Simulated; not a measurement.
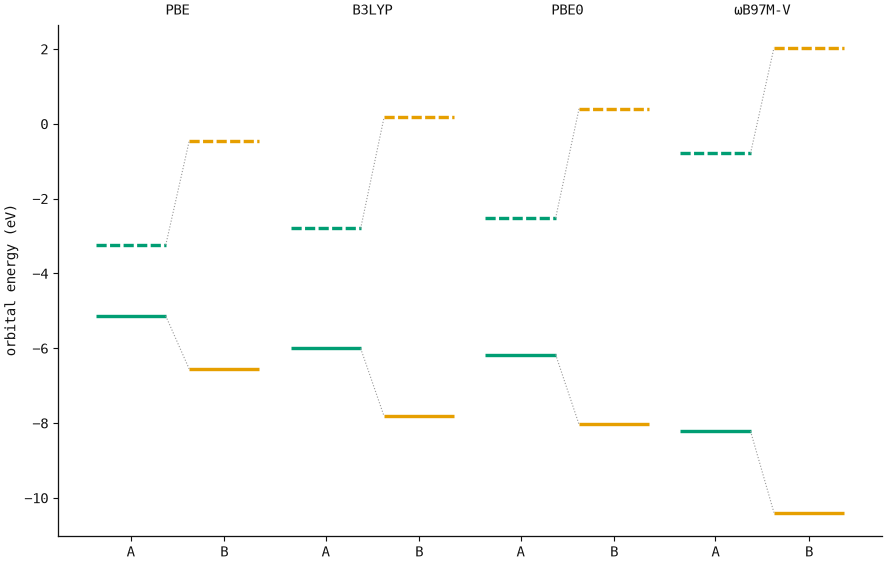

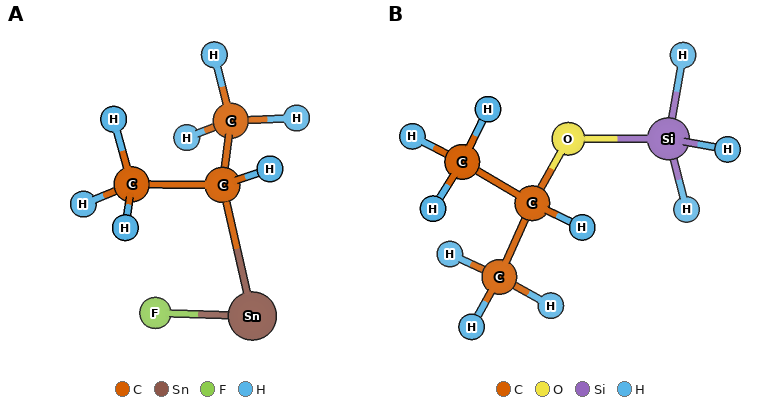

One change: A, C₃H₇FSn (SMILES C[CH](C)[Sn][F]), becomes B, C₃H₁₀OSi (SMILES CC(C)O[SiH3]). SnF (bound through Sn) on C is replaced by SiH₃O (bound through O). HOMO (solid) and LUMO (dashed) computed in def2-TZVPP at PBE0-D4/def2-TZVP geometries, both minima by their frequencies, gas phase. Empty levels above zero depend strongly on the basis.

Q: What does the change do to HOMO and LUMO?

A: PBE: the HOMO falls by 1.41 eV, the LUMO rises by 2.77 eV, and the separation goes from 1.90 to 6.08 eV. B3LYP: the HOMO falls by 1.81 eV, the LUMO rises by 2.97 eV, and the separation goes from 3.21 to 7.99 eV. PBE0: the HOMO falls by 1.87 eV, the LUMO rises by 2.92 eV, and the separation goes from 3.65 to 8.43 eV. ωB97M-V: the HOMO falls by 2.18 eV, the LUMO rises by 2.82 eV, and the separation goes from 7.43 to 12.42 eV.

Q: Do the functionals agree on the effect?

A: They agree on the direction for both levels; the HOMO shift lies between −2.18 and −1.41 eV and the LUMO shift between 2.77 and 2.97 eV, while the separations themselves differ by up to 6.3 eV between functionals.

Known limits of this run: core potentials past krypton; spin-orbit coupling is left out, and with Sn it can shift these values; one conformer of each flexible molecule.
